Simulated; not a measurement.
System: ZnO, space group P6_3mc (No. 186) (cell built by us, not taken from a database).

The given structure:
```yaml
crystal:
  lattice:
    - [3.23534, 0.00000, 0.00000]
    - [-1.61767, 2.80189, 0.00000]
    - [0.00000, 0.00000, 5.21095]
  atoms:
    - { symbol: Zn, position: [0.33333, 0.66667, 0.99765] }
    - { symbol: Zn, position: [0.66667, 0.33333, 0.49765] }
    - { symbol: O, position: [0.33333, 0.66667, 0.37735] }
    - { symbol: O, position: [0.66667, 0.33333, 0.87735] }
```

How it was computed, with an electronic-structure code: Born effective charges by linear response at the zone centre, in units of the proton charge, Cartesian axes of the given cell; DFT, r2SCAN, plane waves, PAW. Level: r2SCAN, no spin polarisation.

periodic directions 3; potentials PAW; wave cutoff 500 eV; k mesh 9×9×4.

What does the calculation give for the mean Born effective charge of each atom? The cases: Zn 1; Zn 2; O 1; O 2.

All are equal in size, 2.11 e, and the charges add up to 0.00 e. The diagonal components of each atom differ by at most 0.05 e. The Born charge xx, in e, is 2.09 for Zn 1, 2.09 for Zn 2, −2.09 for O 1 and −2.09 for O 2. The Born charge zz, in e, is 2.139 for Zn 1, 2.139 for Zn 2, −2.139 for O 1 and −2.139 for O 2.

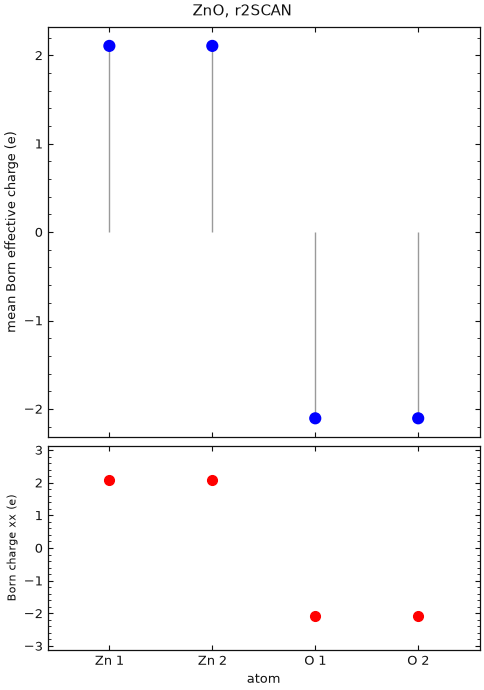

The run behind this (4 atoms in its input) took 2.2 min of wall time on 2 threads of AMD EPYC 7R13 (Zen 3), with a peak memory of 1.6 GiB. Command: `dft run input.yaml --threads 2 --pin off --max-ram 20275MiB --backend cpu --events-out ev --progress --plain --runs-dir out`. The host was shared with other jobs. The program was a development build.
